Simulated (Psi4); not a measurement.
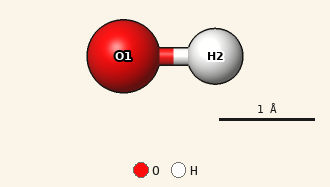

*The input geometry (ball-and-stick view, seen on its broad side; atoms are numbered from 1 in the order of the input).*

Bond lengths as drawn: H–O 0.96 Å.

**Run report: HO, polarizability calculation**

System: HO, multiplicity 2.
Method: BP86/6-311+G**, UKS (Psi4 1.11).

The geometry comes from this level: GFN2-xTB.

## The input (calc.dat)
```
memory 1.6 GB

molecule mol {
  0 2
  O      0.77813253    -0.24912260     0.40143452
  H     -0.77813253     0.24912260    -0.40143452
  units bohr
  symmetry c1
}

set {
  basis 6-311+G**
  reference uks
  puream true
  scf_type pk
  dft_radial_points 250
  dft_spherical_points 1202
  maxiter 150
}

e_tot, wfn = properties('bp86', properties=['dipole_polarizabilities'], return_wfn=True)
print_variables()
```

Run on 1 thread of Intel Xeon (Sapphire Rapids), 16 GiB of memory available, shared host.

Command:
```bash
psi4 -n 1 calc.dat calc.out
```

## The program's output
```
Psi4 1.11 release

   => Loading Basis Set <=

    Name: 6-311+G**
    Role: ORBITAL
    Keyword: BASIS

         ---------------------------------------------------------
                                   SCF
                              UKS Reference
                        1 Threads,   1525 MiB Core
         ---------------------------------------------------------

  ==> Geometry <==

    Molecular point group: c1
    Full point group: C_inf_v

    Geometry (in Bohr), charge = 0, multiplicity = 2:

       Center              X                  Y                   Z               Mass
    ------------   -----------------  -----------------  -----------------  -----------------
         O            0.000000000000    -0.000000000000     0.107918380549    15.994914619570
         H           -0.000000000000     0.000000000000    -1.712743013476     1.007825032230

  Running in c1 symmetry.

  Rotational constants: A = ************  B =     19.15524  C =     19.15524 [cm^-1]
  Rotational constants: A = ************  B = 574259.78588  C = 574259.78588 [MHz]
  Nuclear repulsion =    4.394007598698716

  Charge       = 0
  Multiplicity = 2
  Electrons    = 9
  Nalpha       = 5
  Nbeta        = 4

  ==> Algorithm <==

  SCF Algorithm Type is PK.
  DIIS enabled.
  MOM disabled.
  Fractional occupation disabled.
  Guess Type is SAD.
  Energy threshold   = 1.00e-06
  Density threshold  = 1.00e-06
  Integral threshold = 1.00e-12

  ==> Primary Basis <==

  Basis Set: 6-311+G**
    Blend: 6-311+G**
    Number of shells: 14
    Number of basis functions: 28
    Number of Cartesian functions: 29
    Spherical Harmonics?: true
    Max angular momentum: 2

  ==> DFT Potential <==

   => LibXC <=

    Version 7.1.2

   => Composite Functional: BP86 <=

    BP86 GGA Exchange-Correlation Functional

    Deriv               =              1
    GGA                 =           TRUE
    Meta                =          FALSE

    Exchange Hybrid     =          FALSE
    MP2 Hybrid          =          FALSE

   => Exchange Functionals <=

    1.0000     XC_GGA_X_B88

   => Correlation Functionals <=

    1.0000     XC_GGA_C_P86

   => LibXC Density Thresholds  <==

    XC_GGA_C_P86:  1.00E-15
    XC_GGA_X_B88:  1.00E-15

   => Molecular Quadrature <=

    Radial Scheme          =       TREUTLER
    Pruning Scheme         =           NONE
    Nuclear Scheme         =       TREUTLER

    Blocking Scheme        =         OCTREE
    BS radius alpha        =              1
    Pruning alpha          =              1
    Radial Points          =            250
    Spherical Points       =           1202
    Total Points           =         581524
    Total Blocks           =           4006
    Max Points             =            256
    Max Functions          =             28
    Weights Tolerance      =       1.00E-15

  ==> Integral Setup <==

  Using in-core PK algorithm.
   Calculation information:
      Number of atoms:                   2
      Number of AO shells:              14
      Number of primitives:             25
      Number of atomic orbitals:        29
      Number of basis functions:        28

      Integral cutoff                 1.00e-12
      Number of threads:                 1

  Performing in-core PK
  Using 165242 doubles for integral storage.
  We computed 5565 shell quartets total.
  Whereas there are 5565 unique shell quartets.

  ==> DiskJK: Disk-Based J/K Matrices <==

    J tasked:                  Yes
    K tasked:                   No
    wK tasked:                  No
    Memory [MiB]:              692
    Schwarz Cutoff:          1E-12

  Cached 100.0% of DFT collocation blocks in 0.441 [GiB].

  Minimum eigenvalue in the overlap matrix is 6.7939286365E-03.
  Reciprocal condition number of the overlap matrix is 1.5894542008E-03.
    Using symmetric orthogonalization.

  ==> Pre-Iterations <==

  SCF Guess: Superposition of Atomic Densities via on-the-fly atomic UHF (no occupation information).

   -------------------------
    Irrep   Nso     Nmo
   -------------------------
     A         28      28
   -------------------------
    Total      28      28
   -------------------------

  ==> Iterations <==

                        Total Energy        Delta E     RMS |[F,P]|

   @UKS iter SAD:   -75.42469643242062   -7.54247e+01   0.00000e+00
   @UKS iter   1:   -75.68745056922121   -2.62754e-01   1.55282e-02 DIIS/ADIIS
   @UKS iter   2:   -75.54410490929195    1.43346e-01   2.64651e-02 DIIS/ADIIS
   @UKS iter   3:   -75.75719212655598   -2.13087e-01   8.57535e-04 DIIS/ADIIS
   @UKS iter   4:   -75.75733534989241   -1.43223e-04   1.85609e-04 DIIS/ADIIS
   @UKS iter   5:   -75.75734720326906   -1.18534e-05   2.79606e-05 DIIS
   @UKS iter   6:   -75.75734751222919   -3.08960e-07   7.27094e-06 DIIS
   @UKS iter   7:   -75.75734753844242   -2.62132e-08   8.29053e-07 DIIS
  Energy and wave function converged.

  ==> Post-Iterations <==

   Electrons on quadrature grid:
      Nalpha   =    4.9999999999 ; deviation = -9.938e-11
      Nbeta    =    3.9999999999 ; deviation = -9.879e-11
      Ntotal   =    8.9999999998 ; deviation = -1.982e-10

   @Spin Contamination Metric:   1.695971870E-03
   @S^2 Expected:                7.500000000E-01
   @S^2 Observed:                7.516959719E-01
   @S   Expected:                5.000000000E-01
   @S   Observed:                5.000000000E-01

    Orbital Energies [Eh]
    ---------------------

    Alpha Occupied:

       1A    -18.843428     2A     -0.942690     3A     -0.434915
       4A     -0.369286     5A     -0.297864

    Alpha Virtual:

       6A      0.011758     7A      0.134521     8A      0.135751
       9A      0.145937    10A      0.185385    11A      0.429239
      12A      0.887006    13A      0.899043    14A      0.926910
      15A      1.142917    16A      1.242707    17A      1.261606
      18A      1.899924    19A      2.342322    20A      2.637388
      21A      2.638106    22A      2.933531    23A      2.989464
      24A      3.642771    25A      4.688451    26A      4.755402
      27A      5.247800    28A     49.293763

    Beta Occupied:

       1A    -18.820157     2A     -0.887536     3A     -0.411984
       4A     -0.274969

    Beta Virtual:

       5A     -0.242645     6A      0.020224     7A      0.141499
       8A      0.148736     9A      0.159531    10A      0.189484
      11A      0.436301    12A      0.915493    13A      0.939876
      14A      0.964903    15A      1.182181    16A      1.260053
      17A      1.260786    18A      1.911365    19A      2.346234
      20A      2.716184    21A      2.734942    22A      3.000920
      23A      3.011615    24A      3.672803    25A      4.779614
      26A      4.819594    27A      5.274543    28A     49.324255

    Final Occupation by Irrep:
              A
    DOCC [     4 ]
    SOCC [     1 ]
    NA   [     5 ]
    NB   [     4 ]

  @UKS Final Energy:   -75.75734753844242

   => Energetics <=

    Nuclear Repulsion Energy =              4.3940075986987157
    One-Electron Energy =                -112.6454894505480695
    Two-Electron Energy =                  41.3815832048259580
    DFT Exchange-Correlation Energy =      -8.8874488914190195
    Empirical Dispersion Energy =           0.0000000000000000
    VV10 Nonlocal Energy =                  0.0000000000000000
    Total Energy =                        -75.7573475384424171

  UHF NO Occupations:
  HONO-2 :    3  A 1.9998033
  HONO-1 :    4  A 1.9995160
  HONO-0 :    5  A 1.0000000
  LUNO+0 :    6  A 0.0004840
  LUNO+1 :    7  A 0.0001967
  LUNO+2 :    8  A 0.0001674
  LUNO+3 :    9  A 0.0000001

Computation Completed

Properties will be evaluated at   0.000000,   0.000000,   0.000000 [a0]

Properties computed using the BP86 density matrix

 Multipole Moments:

 ------------------------------------------------------------------------------------
     Multipole            Electronic (a.u.)      Nuclear  (a.u.)        Total (a.u.)
 ------------------------------------------------------------------------------------

 L = 1.  Multiply by 2.5417464519 to convert [e a0] to [Debye]
 Dipole X            :         -0.0000000           -0.0000000           -0.0000000
 Dipole Y            :          0.0000000            0.0000000            0.0000000
 Dipole Z            :          0.1448597           -0.8493960           -0.7045363
 Magnitude           :                                                    0.7045363

 ------------------------------------------------------------------------------------

         ---------------------------------------------------------
                       CPSCF Linear Response Solver
         ---------------------------------------------------------

   ==> Requested Responses <==

    Dipole polarizabilities

   ==> Coupled-Perturbed UKS Solver <==

    Maxiter             =         100
    Convergence         =   1.000E-06
    Number of equations =           6
   -----------------------------------------------------
     Iter   Residual RMS      Max RMS  Remain  Time [s]
   -----------------------------------------------------
    Guess      2.421e+00    2.629e+00       3         2
        1      7.087e-01    1.172e+00       3         4
        2      1.399e-01    2.756e-01       3         7
        3      2.069e-02    4.389e-02       3         9
        4      1.698e-03    3.233e-03       3        11
        5      2.474e-04    3.649e-04       3        13
        6      3.229e-05    7.260e-05       3        15
        7      3.979e-06    7.807e-06       3        17
        8      4.451e-07    1.150e-06       1        19
        9      8.922e-08    8.266e-08       0        21
   -----------------------------------------------------

    Solver has converged.

   ==> Response Properties <==

    => Dipole polarizabilities <=

              X          Y          Z
    ----- ---------- ---------- ----------
      X      3.53356    0.00789    0.00000
      Y      0.00789    4.85853   -0.00000
      Z     -0.00000    0.00000    7.07753

	total time  =         27 seconds =       0.45 minutes

  Variable Map:
  ----------------------------------------------------------------------------
  "CURRENT ENERGY"              =>     -75.757347538442
  "CURRENT REFERENCE ENERGY"    =>     -75.757347538442
  "DD SOLVATION ENERGY"         =>       0.000000000000
  "DFT FUNCTIONAL TOTAL ENERGY" =>     -75.757347538442
  "DFT TOTAL ENERGY"            =>     -75.757347538442
  "DFT VV10 ENERGY"             =>       0.000000000000
  "DFT XC ENERGY"               =>      -8.887448891419
  "DIPOLE POLARIZABILITY XX"    =>       3.533560966754
  "DIPOLE POLARIZABILITY XY"    =>       0.007891687691
  "DIPOLE POLARIZABILITY XZ"    =>       0.000000000000
  "DIPOLE POLARIZABILITY YX"    =>       0.007891637256
  "DIPOLE POLARIZABILITY YY"    =>       4.858525321853
  "DIPOLE POLARIZABILITY YZ"    =>      -0.000000000000
  "DIPOLE POLARIZABILITY ZX"    =>      -0.000000000000
  "DIPOLE POLARIZABILITY ZY"    =>       0.000000000000
  "DIPOLE POLARIZABILITY ZZ"    =>       7.077532384957
  "GRID ELECTRONS ALPHA"        =>       4.999999999901
  "GRID ELECTRONS BETA"         =>       3.999999999901
  "GRID ELECTRONS TOTAL"        =>       8.999999999802
  "NUCLEAR REPULSION ENERGY"    =>       4.394007598699
  "ONE-ELECTRON ENERGY"         =>    -112.645489450548
  "PCM POLARIZATION ENERGY"     =>       0.000000000000
  "PE ENERGY"                   =>       0.000000000000
  "SCF ITERATION ENERGY"        =>     -75.757347538442
  "SCF ITERATIONS"              =>       7.000000000000
  "SCF TOTAL ENERGY"            =>     -75.757347538442
  "TWO-ELECTRON ENERGY"         =>      41.381583204826
  "XC GRID RADIAL POINTS"       =>     250.000000000000
  "XC GRID SPHERICAL POINTS"    =>    1202.000000000000
  "XC GRID TOTAL POINTS"        =>  581524.000000000000

  Array Variable Map:
  ----------------------------------------------------------------------------
  "BP86 DIPOLE"                 =>      -0.000000000000 ... -0.704536296238 1 by 3
  "SCF DIPOLE"                  =>      -0.000000000000 ... -0.704536296238 1 by 3
  "SCF TOTAL ENERGIES"          =>     -75.424696432421 ... -75.757347538442 1 by 8

    Psi4 run time: 0:00:26.37
```

## Summary

| quantity | value |
| --- | --- |
| outcome | converged |
| total energy | −75.757348 hartree |
| basis functions | 28 |
| ⟨S²⟩ | 0.752 |
| dipole moment | 1.79 D |
| wall time | 28 s |
| peak memory | 0.72 GiB |
